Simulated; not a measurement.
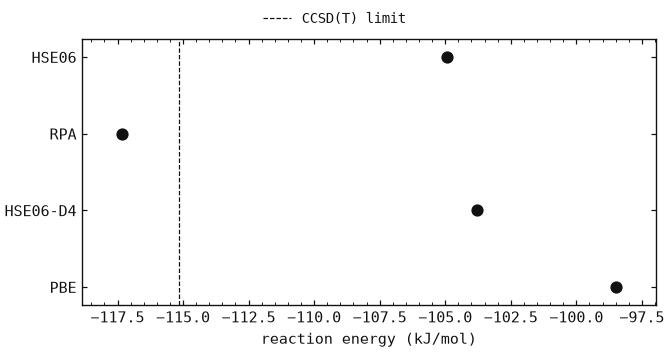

Electronic reaction energy of C₂H₈BFSi (B[SiH](C)CF) + H₂O (O) → C₂H₇FOSi (C[SiH](O)CF) + BH₃ (B) (SMILES in brackets) at several levels (functionals in def2-TZVPP unless a basis is named), isolated molecules at PBE0-D4 triple-zeta geometries, minima by their frequencies, no zero-point or thermal terms. The line is frozen-core CCSD(T) at the basis limit (MP2 extrapolated from triple and quadruple zeta, plus CCSD(T) less MP2 in a smaller set). RPA holds a correlation term that converges slowly with the basis, so part of the distance to the limit is basis error. No dispersion term is added to HSE06 and PBE.

Q: Which level comes closest to the line (CCSD(T) limit), and which misses most?

A: Closest RPA (−117.3 kJ/mol), against −115.2 kJ/mol; farthest PBE (−98.5 kJ/mol).

Q: What do zero-point energy and temperature add?

A: Zero-point change −2.4 kJ/mol; at 298.15 K and 1 bar the CCSD(T) limit plus thermal terms gives an enthalpy of reaction of −119.2 and a free energy of −115.1 kJ/mol (harmonic PBE0-D4 modes, ideal gas).

Note: one conformer of each flexible molecule.
